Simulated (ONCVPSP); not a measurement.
## Run report: Cm, pseudopotential generation

Curium (Cm, Z = 96), core [Rn] 5f7, reference valence 6d1 7s2, valence charge 3. Level asked for: ONCV potential, Wu-Cohen, fully relativistic, made with ONCVPSP 4.0.1.

## The input
```
# ATOM AND REFERENCE CONFIGURATION
# atsym  z   nc   nv     iexc    psfile
  Cm 96.00   16    2  -118130      upf
#
#   n    l    f
    1    0    2.00
    2    0    2.00
    2    1    6.00
    3    0    2.00
    3    1    6.00
    3    2   10.00
    4    0    2.00
    4    1    6.00
    4    2   10.00
    4    3   14.00
    5    0    2.00
    5    1    6.00
    5    2   10.00
    5    3    7.00
    6    0    2.00
    6    1    6.00
    6    2    1.00
    7    0    2.00
#
# PSEUDOPOTENTIAL AND OPTIMIZATION
# lmax
    2
#
#   l,   rc,      ep,       ncon, nbas, qcut
    0    2.45    0.00    4    7    2.60
    1    4.30    0.14    4    9    2.00
    2    4.00    0.00    5    9    3.70
#
# LOCAL POTENTIAL
# lloc, lpopt,  rc(5),   dvloc0
    4    5    1.65    0.00
#
# VANDERBILT-KLEINMAN-BYLANDER PROJECTORs
# l, nproj, debl
    0    2    3.80
    1    2    1.40
    2    2    2.00
#
# MODEL CORE CHARGE
# icmod, fcfact, rcfact
    1    0.20    0.00
#
# LOG DERIVATIVE ANALYSIS
# epsh1, epsh2, depsh
   -2.00    5.00    0.02
#
# OUTPUT GRID
# rlmax, drl
    6.00    0.01
#
# TEST CONFIGURATIONS
# ncnf
    4
# nvcnf
#   n    l    f
    2
    6    2    1.00
    7    0    1.00
#
    2
    6    2    1.00
    7    0    0.00
#
    2
    6    2    1.00
    7    0    1.50
#
    3
    6    2    1.00
    7    0    0.00
    7    1    1.00
#
```

Run as:
```bash
oncvpspr.x < Cm.dat > Cm.out
```

## Log (extracts)
```
ONCVPSP  (Optimized Norm-Conservinng Vanderbilt PSeudopotential)
relativistic version 4.0.1

#   n    l    f        energy (Ha)
    1    0    2.00    -4.7271757D+03
    2    0    2.00    -8.9742462D+02
    2    1    6.00    -6.9187740D+02    -8.6624871D+02
    3    0    2.00    -2.2969530D+02
    3    1    6.00    -1.7494421D+02    -2.1557609D+02
    3    2   10.00    -1.4504411D+02    -1.5307232D+02
    4    0    2.00    -6.0062996D+01
    4    1    6.00    -4.2810761D+01    -5.3632998D+01
    4    2   10.00    -3.0768765D+01    -3.2726640D+01
    4    3   14.00    -1.6961677D+01    -1.7490280D+01
    5    0    2.00    -1.3685660D+01
    5    1    6.00    -8.4115023D+00    -1.1110862D+01
    5    2   10.00    -4.2612267D+00    -4.6639077D+00
    5    3    7.00    -2.2025719D-01    -2.7150507D-01
    6    0    2.00    -2.0479093D+00
    6    1    6.00    -8.5035316D-01    -1.2872284D+00
    6    2    1.00    -6.7192754D-02    -8.8316719D-02
    7    0    2.00    -1.6797975D-01

Reference configufation results
  iterations    36
  all-electron total energy (Ha)   -3.13645547D+04

Begin loop to  construct optimized pseudo wave functions
and semi-local pseudopoentials for all angular momenta

   Wellstate for l =  0  n = 10 kap= -1
     eigenvalue =   3.6320
     asymptotic potential =   4.1320
     half-point radius =  4.6237

Calculating optimized projector #   1

 for l=   0

    Fraction of norm inside rc  0.124272
    Optimizing pswf for qcut=   2.61 a_B^-1,  ecut=   3.40 Ha

optimize: ERROR ps0norm > uunorm, code will stop
```

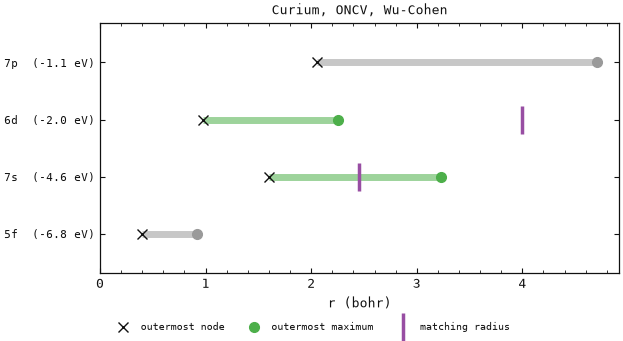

Outer shells of the all-electron reference atom: each bar runs from the outermost node (or the nucleus) to the outermost maximum of u(r); the tick is the radius chosen for the pseudo-wave. Shells without a tick have no pseudo-wave of their own. Levels, nodes and maxima are from ld1.x, scalar-relativistic.

- Radii against the shells: 7s: 2.45 bohr, between node and maximum; 6d: 4.00 bohr, outside the maximum.

## Outcome

| quantity | value |
| --- | --- |
| outcome | ended with an error |
| hardware | 1 CPU thread, shared host |
| wall time | 0.71 s |

## Diagnosis

The generator stopped with the message “optimize: ERROR ps0norm > uunorm, code will stop”. In words: the continuity conditions at rc already need more norm inside rc than the all-electron wave has, so norm conservation cannot be met. The open f shell is frozen into the core, so the potential fits one valence alone and carries no f magnetism. It was at work on the s channel when it stopped.
